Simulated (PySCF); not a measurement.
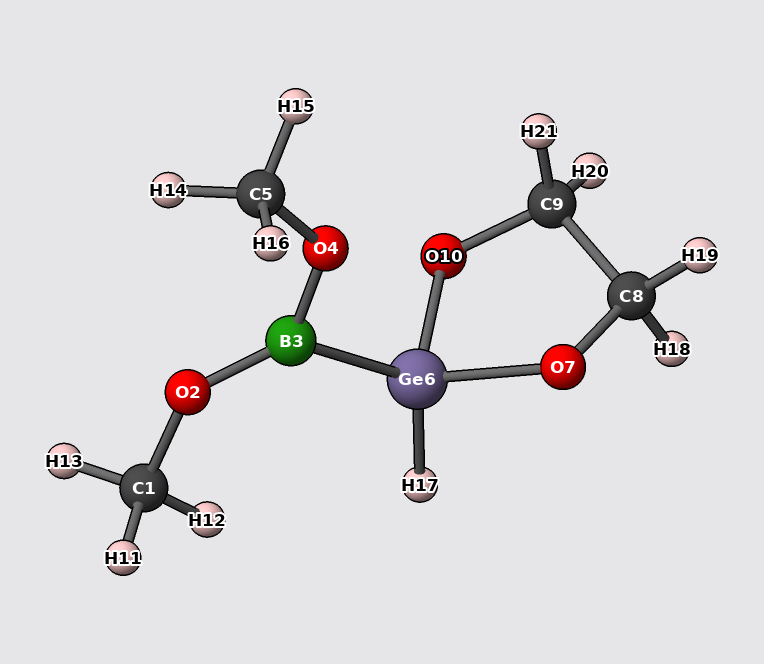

The questions are on Mulliken charges. The geometry was computed by an optimisation with GFN2-xTB. No frequency run is at hand to confirm it as a minimum. Method: PBE0/pcSseg-1, gas phase (PySCF 2.14.0).

### Which atom carries the highest charge (most positive or least negative)?

Ge6 (0.74 e).

### And the lowest?

O10 (−0.72 e).

Give the Mulliken charges atom by atom.

```csv
atom,value (e)
C1,−0.02
O2,−0.49
B3,0.46
O4,−0.50
C5,−0.01
Ge6,0.74
O7,−0.71
C8,0.06
C9,0.07
O10,−0.72
H11,0.12
H12,0.13
H13,0.12
H14,0.11
H15,0.13
H16,0.12
H17,−0.02
H18,0.09
H19,0.11
H20,0.11
H21,0.10
```

Mulliken values depend strongly on the basis set and can even reverse the polarity of a bond. The geometry is semi-empirical. Around B, Ge such bond lengths and angles can be off by a tenth of an ångström or more and by several degrees, and values that hang on the shape move with them.

Run time: the PBE0/pcSseg-1 NMR shielding run behind this (21 atoms in its input) took 3.5 min of wall time on one thread of Intel Xeon at 2.5 GHz, with a peak memory of 1.1 GiB. The host was shared, so the time is rough.
